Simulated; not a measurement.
# Simulated STM of Rh(211), part 2 of 3

What would an STM show on Rh(211) at several biases?

Plane-wave DFT, PBE, built-in PAW (the session's first sound run).

So far. Step 2 (Relaxing the slab): The work function of the upper face is 4.87 eV.

## (3) Band densities for the images

This step: plane-wave DFT, PBE, built-in PAW; Tersoff-Hamann images.

In the Tersoff-Hamann model the current follows the density of the states between the Fermi level and the bias, at the tip's place. That density is a faint tail, so the mesh is dense, empty bands are added and converged tightly, and narrow windows give the spectrum.

input.yaml

```yaml
crystal:
  lattice:
    - [2.68700577, 0.0, 0.0]
    - [0.0, 6.58179307, 0.0]
    - [0.0, 0.0, 25.5323892707]
  atoms:
    - { symbol: Rh, position: [0.5, 0.0, 0.3329104813] }
    - { symbol: Rh, position: [0.0, 0.66666667, 0.3632903938] }
    - { symbol: Rh, position: [0.5, 0.33333333, 0.3936703063] }
    - { symbol: Rh, position: [0.0, 0.0, 0.4240502188] }
    - { symbol: Rh, position: [0.5, 0.6627436009, 0.4547089325] }
    - { symbol: Rh, position: [0.0, 0.3295824721, 0.4855133678] }
    - { symbol: Rh, position: [0.5, -0.0011601691, 0.5159671336] }
    - { symbol: Rh, position: [0.0, 0.6672594746, 0.5451813323] }
    - { symbol: Rh, position: [0.5, 0.3293497126, 0.5763206059] }
    - { symbol: Rh, position: [0.0, -0.0050324037, 0.6101731923] }
    - { symbol: Rh, position: [0.5, 0.6628267782, 0.6361531338] }
    - { symbol: Rh, position: [0.0, 0.3342775161, 0.6648727374] }
kpoints:
  mp_grid: { grid: [22, 10, 1] }
hamiltonian:
  xc: pbe
scf:
  occupations: { method: fermi_dirac, width: 0.05 }
  convergence: { dr2_threshold: 1.0e-09 }
  n_extra_bands: 25
efield:
  axis: 3
  dipole_correction: true
  ramp_position: 0.97
  ramp_width: 0.06
output:
  band_densities:
    - { e_range: [-0.2, 0] }
    - { e_range: [-0.7, 0] }
    - { e_range: [-1.5, 0] }
    - { e_range: [0, 0.2] }
    - { e_range: [0, 0.7] }
    - { e_range: [0, 1.5] }
    - { e_range: [-2.0, -1.8] }
    - { e_range: [-1.8, -1.6] }
    - { e_range: [-1.6, -1.4] }
    - { e_range: [-1.4, -1.2] }
    - { e_range: [-1.2, -1.0] }
    - { e_range: [-1.0, -0.8] }
    - { e_range: [-0.8, -0.6] }
    - { e_range: [-0.6, -0.4] }
    - { e_range: [-0.4, -0.2] }
    - { e_range: [0.2, 0.4] }
    - { e_range: [0.4, 0.6] }
    - { e_range: [0.6, 0.8] }
    - { e_range: [0.8, 1.0] }
    - { e_range: [1.0, 1.2] }
    - { e_range: [1.2, 1.4] }
    - { e_range: [1.4, 1.6] }
    - { e_range: [1.6, 1.8] }
    - { e_range: [1.8, 2.0] }
  band_residual_tolerance: 0.0001
  dos: { projected: true, e_range: [-5, 4] }
  write_potential: true
  write_density: true
  volumetric_format: npy
```

Run with:

```sh
> dft run input.yaml --threads 4 --pin off --max-ram 6144MiB --backend cpu --events-out ev --progress --plain --runs-dir out
```

Numbers of over 12 decimals in the logs are rounded to 6 here.

Log:

```text
[...]
Crystal: 12 atoms, lattice volume = 451.548 Å³
Basis set: ecut = 420 eV, 8817 PW (Γ)
Bands: 127, of which v1, the nominal top of the filled ones, is band 102 counted from 1 (101 counted from 0)
Symmetry: 2 space group operations
[...]
k-points: 72 of 220 (time reversal used)
[...]
SCF iter   1: F=—  HF=-76829.475811 eV  |F-HF|=—  |Δ(HF+E_count)|=         —  Δρ=6.50e-3  dr2=5.68e-1  ethr=1.77e-3  p=-0.006 e·Å  D=-2.56e-3 V/Å  ΔV_dip=0.07 eV  dr2_dipole=8.87e-3  V_vac-E_F(+/−)=4.72/4.66 eV  ⟨swp⟩=8.2  Hψ=42316  notcnv=0  defer=417
[...]
SCF iter  11: F=-76829.463660 eV  HF=-76829.463660 eV  |F-HF|=2.91e-11  |Δ(HF+E_count)|=   1.00e-9  Δρ=1.67e-7  dr2=1.51e-10  ethr=1.00e-12  p=-0.003 e·Å  D=-1.32e-3 V/Å  ΔV_dip=0.03 eV  dr2_dipole=1.46e-12  V_vac-E_F(+/−)=4.87/4.84 eV  ⟨swp⟩=19.8  Hψ=34676  notcnv=0
SCF 1 converged in 11 iterations: F = -76829.463660 eV  dr2 = 1.51e-10
[...]
NSCF: frozen V_eff on 22 k-points
efield: sawtooth ramp at fractional position 0.9700 (kept from the solve that this one continues, or follows in the run), width 0.0600; the density the first Hamiltonian is built on has a dipole p = -0.003 e·Å; the dipole correction subtracts the counter field D = -1.32e-3 V/Å, which shifts the + side's vacuum level by +0.03 eV against the − side's; the planar-averaged density in the ramp window peaks in size at 2.2e-6 e/Å³
WARN: The output density's exchange-correlation potential varies sharply where the density is thin. Do not read a vacuum level from v_tot or v_xc, or from such a field of the output density. On a cell that repeats whose density bears no net charge and no dipole along the vacuum's axis use v_es (v_loc + v_h of the components); under efield.dipole_correction with no amplitude use v_es + v_field, which holds any externa [...]
SCF converged after 11 iterations
Free energy (F): -76829.463660 eV
[...]
Internal energy: -76829.312746 eV  (E = F + TS)
E sigma→0 (E₀):  -76829.388203 eV
Entropy (-TS):   -0.150914 eV (-12.576 meV/atom)
Fermi energy:    5.085590 eV
Dipole field:    D = -0.001319 V/Å  (p = -0.003293 e·Å, saw-weighted, corrected)
Work function:   Φ+ = 4.8735 eV   Φ− = 4.8398 eV
[...]
--- Band table (eV; the first three rows and the last of 72) ---
  k-point 0: bands = [... 98 lower, 4.5256, 4.6421, 4.7008, 4.7875, 4.8164, 4.9838, 5.1607, 5.3151, ... 21 higher]
  k-point 1: bands = [... 98 lower, 4.4855, 4.6398, 4.7543, 4.7871, 4.9513, 5.0049, 5.1818, 5.3023, ... 21 higher]
  k-point 2: bands = [... 98 lower, 4.5003, 4.7401, 4.7803, 4.8698, 4.9262, 5.0304, 5.2040, 5.2583, ... 21 higher]
  k-point 71: bands = [... 98 lower, 5.3531, 5.3550, 5.6105, 5.6177, 5.7005, 5.7178, 5.8536, 5.8675, ... 21 higher]
--- Band densities, each state counted as filled ---
  window                                       electrons  max residual (eV)  cut levels
  e_range: [-0.2, 0]                            3.845455             3.2e-6           0
  e_range: [-0.7, 0]                           14.236364             3.2e-6           0
  e_range: [-1.5, 0]                           29.336364             3.2e-6           0
  e_range: [0, 0.2]                             3.818182             1.6e-5           0
  e_range: [0, 0.7]                            14.900000             4.1e-5           0
  e_range: [0, 1.5]                            20.390909             4.3e-5           0
  e_range: [-2, -1.8]                           3.472727             2.5e-6           0
  e_range: [-1.8, -1.6]                         3.845455             2.5e-6           0
  e_range: [-1.6, -1.4]                         4.218182             2.6e-6           0
  e_range: [-1.4, -1.2]                         3.572727             2.6e-6           0
  e_range: [-1.2, -1]                           3.881818             2.6e-6           0
  e_range: [-1, -0.8]                           3.554545             2.5e-6           0
  e_range: [-0.8, -0.6]                         3.818182             2.5e-6           0
  e_range: [-0.6, -0.4]                         4.400000             2.6e-6           0
  e_range: [-0.4, -0.2]                         3.918182             2.6e-6           0
  e_range: [0.2, 0.4]                           4.818182             1.9e-5           0
  e_range: [0.4, 0.6]                           4.472727             4.1e-5           0
  e_range: [0.6, 0.8]                           3.809091             4.3e-5           0
  e_range: [0.8, 1]                             1.763636             3.8e-5           0
  e_range: [1, 1.2]                             0.618182             3.5e-5           0
  e_range: [1.2, 1.4]                           0.654545             3.1e-5           0
  e_range: [1.4, 1.6]                           0.654545             1.8e-5           0
  e_range: [1.6, 1.8]                           0.700000             2.7e-5           0
  e_range: [1.8, 2]                             0.654545             2.4e-5           0
```

It took 3.9 min on 4 threads of Arm Neoverse V2, shared host; peak memory 4.2 GiB; 16 min of CPU time.

Numbers from this step:

```yaml
energy_at_zero_smearing: -76829.3882 eV
work_function_upper_face: 4.873 eV
work_function_lower_face: 4.840 eV
dipole_along_the_normal: -0.003293 e·Å
decay_constant_at_minus_0p2_v: 1.207 Å⁻¹
decay_constant_at_minus_0p7_v: 1.238 Å⁻¹
decay_constant_at_minus_1p5_v: 1.258 Å⁻¹
decay_constant_at_plus_0p2_v: 1.181 Å⁻¹
decay_constant_at_plus_0p7_v: 1.131 Å⁻¹
decay_constant_at_plus_1p5_v: 1.082 Å⁻¹
step_between_the_vacuum_levels: 0.03369 eV
```

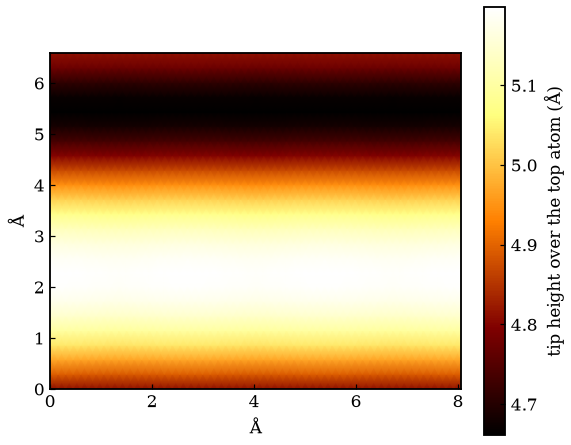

Tip height over the top atom over a1 and a2. Constant current at the density 6.107e-06 e/Å^3, sample bias +1.5 V. The cell is repeated, with its origin at the lower left corner.

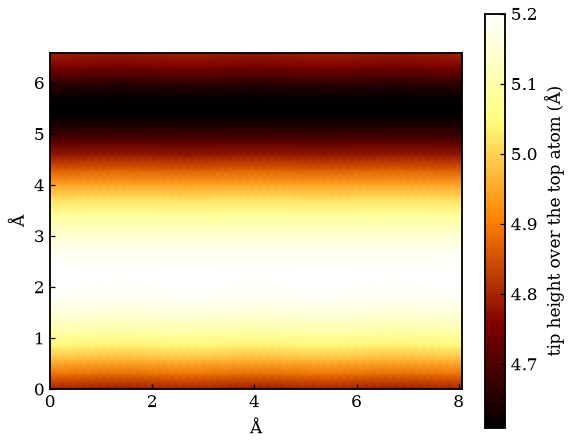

Tip height over the top atom over a1 and a2. Constant current at the density 4.133e-07 e/Å^3, sample bias -0.2 V. The cell is repeated, with its origin at the lower left corner.

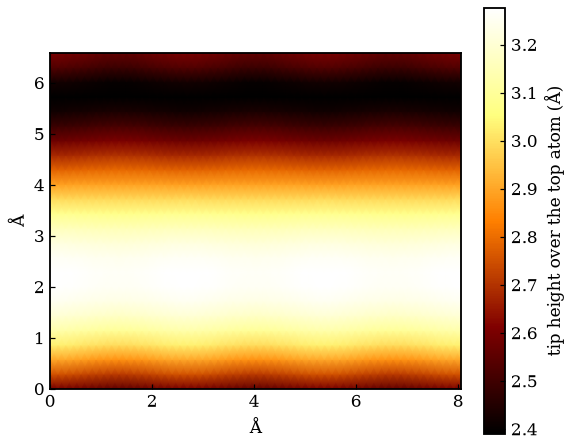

Tip height over the top atom over a1 and a2. Constant current at the density 2.743e-04 e/Å^3, sample bias -1.5 V. The cell is repeated, with its origin at the lower left corner.

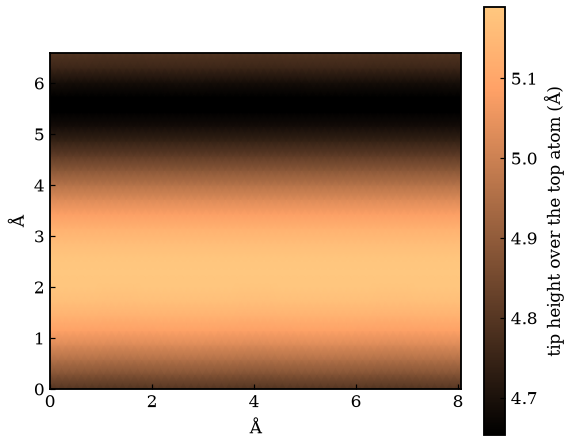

Tip height over the top atom over a1 and a2. Constant current at the density 1.798e-06 e/Å^3, sample bias -1.5 V. The cell is repeated, with its origin at the lower left corner.

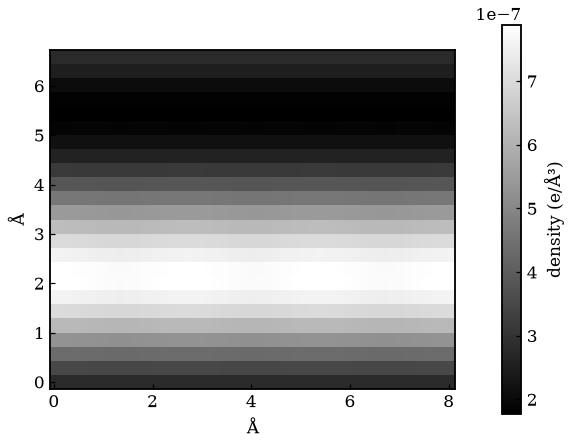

Density over a1 and a2. Constant height 5 Å over the top atom, sample bias +0.2 V. The cell is repeated, with its origin at the lower left corner.

The local density of states 4 A over the top atom by energy, zero at the Fermi level; values in e/(Å³ eV):

```
energy (eV)  mean over the cell  over Rh (atom 12)
      -1.90              2.7e-6             4.6e-6
      -1.70              4.3e-6             6.9e-6
      -1.50              6.9e-6             1.0e-5
      -1.30              6.7e-6             9.4e-6
      -1.10              5.6e-6             9.4e-6
      -0.90              1.0e-5             1.7e-5
      -0.70              1.4e-5             2.4e-5
      -0.50              2.4e-5             4.8e-5
      -0.30              2.4e-5             4.6e-5
      -0.10              2.3e-5             4.3e-5
       0.10              2.5e-5             4.8e-5
       0.30              3.4e-5             6.5e-5
       0.50              2.8e-5             5.2e-5
       0.70              4.4e-5             7.8e-5
       0.90              4.9e-5             8.4e-5
       1.10              2.5e-5             4.1e-5
       1.30              4.5e-5             7.6e-5
       1.50              3.1e-5             5.4e-5
       1.70              9.8e-5             1.7e-4
       1.90              1.4e-4             2.4e-4
```

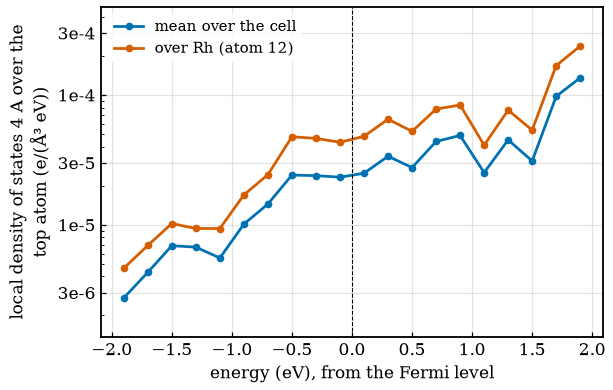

Local density of states 4 A over the top atom, plotted against energy.

States from -0.7 to 0 eV. The planar mean of the window's density by height over the top atom:

| height over the top atom (Å) | planar mean of the window's density (e/Å³) |
| --- | --- |
| 1.50 | 0.00669 |
| 1.75 | 0.00375 |
| 2.00 | 0.00207 |
| 2.25 | 0.00114 |
| 2.50 | 6.2e-4 |
| 2.75 | 3.4e-4 |
| 3.00 | 1.9e-4 |
| 3.25 | 1.0e-4 |
| 3.50 | 5.5e-5 |
| 3.75 | 3.0e-5 |
| 4.00 | 1.6e-5 |
| 4.25 | 8.6e-6 |
| 4.50 | 4.6e-6 |
| 4.75 | 2.5e-6 |
| 5.00 | 1.3e-6 |
| 5.25 | 7.1e-7 |
| 5.50 | 3.8e-7 |
| 5.75 | 2.0e-7 |
| 6.00 | 1.1e-7 |
| 6.25 | 6.0e-8 |
| 6.50 | 3.2e-8 |
| 6.75 | 1.7e-8 |
| 7.00 | 9.4e-9 |

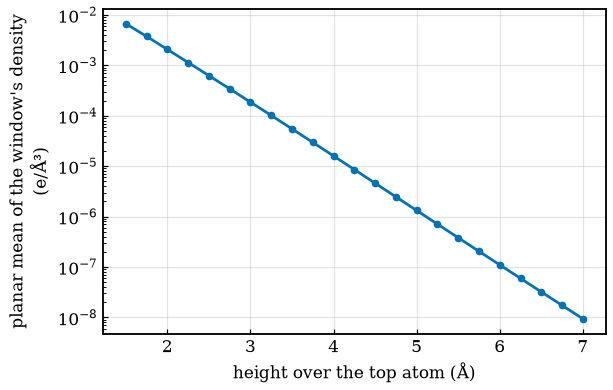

Planar mean of the window's density, plotted against height over the top atom.

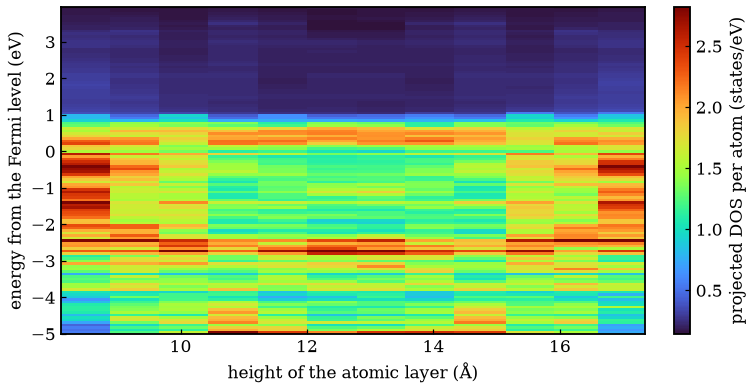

Projected DOS per atom over height of the atomic layer and energy from the Fermi level. Layers: Rh Rh Rh Rh Rh Rh Rh Rh Rh Rh Rh Rh from below.

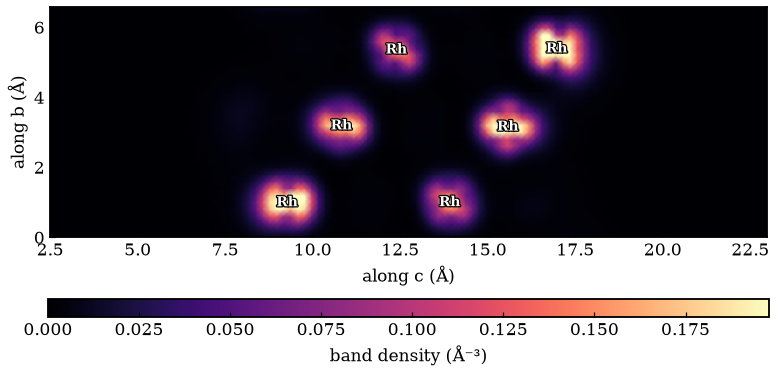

Band density in the cb plane at fractional x = 0.000, with atoms of Rh within 0.2 Å of it. The map starts off the cell's origin, so that atoms lie inside it. The far vacuum is left out of the map.

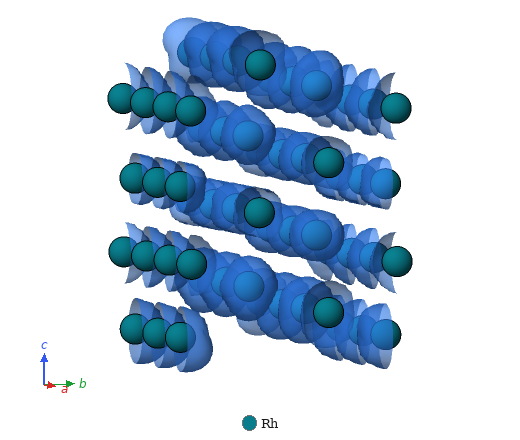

Surface of band density = 0.03 Å⁻³, which holds about 70 % of the integral of its size. 3×1×1 cells are drawn.

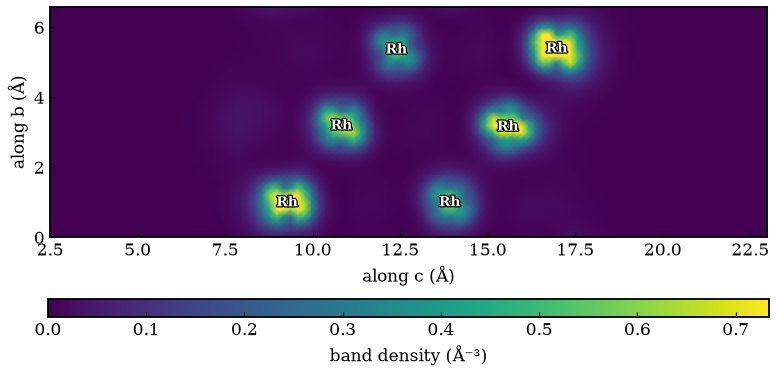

Band density in the cb plane at fractional x = 0.000, with atoms of Rh within 0.2 Å of it. The map starts off the cell's origin, so that atoms lie inside it. The far vacuum is left out of the map.

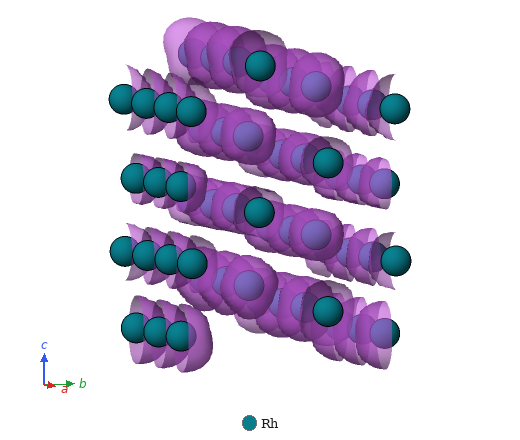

Surface of band density = 0.1 Å⁻³, which holds about 70 % of the integral of its size. 3×1×1 cells are drawn.

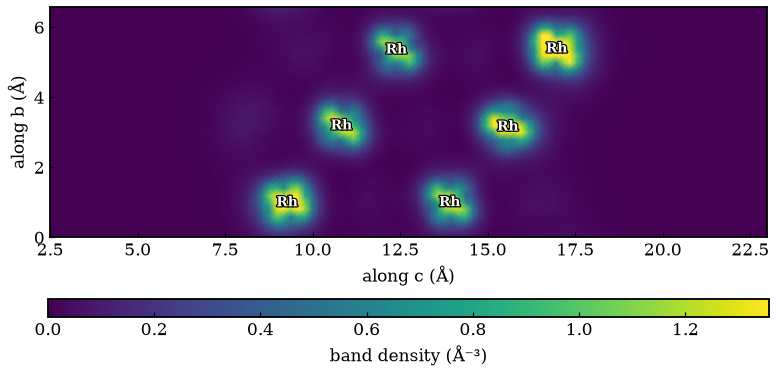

Band density in the cb plane at fractional x = 0.000, with atoms of Rh within 0.2 Å of it. The map starts off the cell's origin, so that atoms lie inside it. The far vacuum is left out of the map.

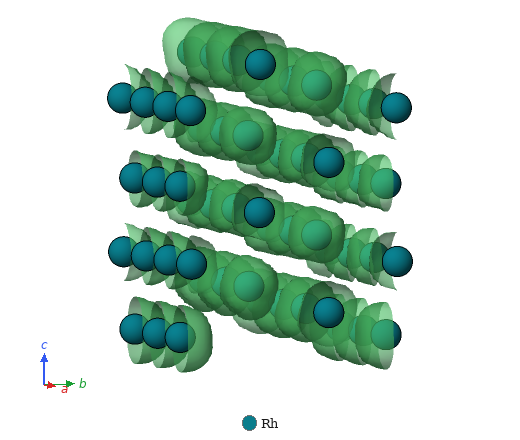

Surface of band density = 0.19 Å⁻³, which holds about 70 % of the integral of its size. 3×1×1 cells are drawn.

By hand: a state at energy E under a flat barrier decays with κ = 0.512 √(barrier in eV) Å⁻¹. For the window at +0.2 V the mean barrier is 4.87 − (+0.10) = 4.77 eV, so κ = 1.12 Å⁻¹ for states at the zone centre; the fit gives 1.18 Å⁻¹. It is larger, as for states with momentum along the surface, which decay faster.

Over the biases and setpoints the corrugation runs from 0.54 to 1.1 Å.

(Continued in part 3 of 3.)

[Logs are printed without paths, hosts, clocks, repeated set-up lines and the standing remarks that a program may print on its own settings, such as how far it seeks lower states.]

[Hosts, paths, dates, database ids (printed as entryN), source tags and the programs' standing remarks are cut or masked in the printed files.]
